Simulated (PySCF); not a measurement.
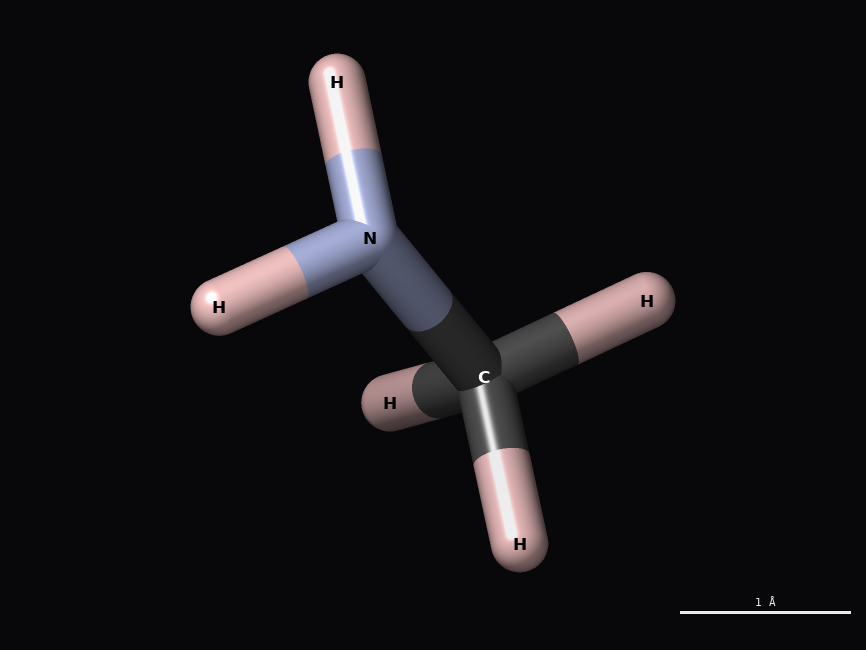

A stick model of a molecule.

Computed geometry: PBE0-D4/def2-TZVP optimisation. No frequency run is at hand to confirm it as a minimum.

Give the formula.

CH₅N, 7 atoms: 1 carbon, 5 hydrogen and 1 nitrogen.

Which point group does it belong to?

Cs.

Timing: the PBE0-D4/def2-TZVP relaxation behind this (7 atoms in its input) took 9.2 s of wall time on 4 threads of Arm Neoverse V2. The host was shared with other jobs.
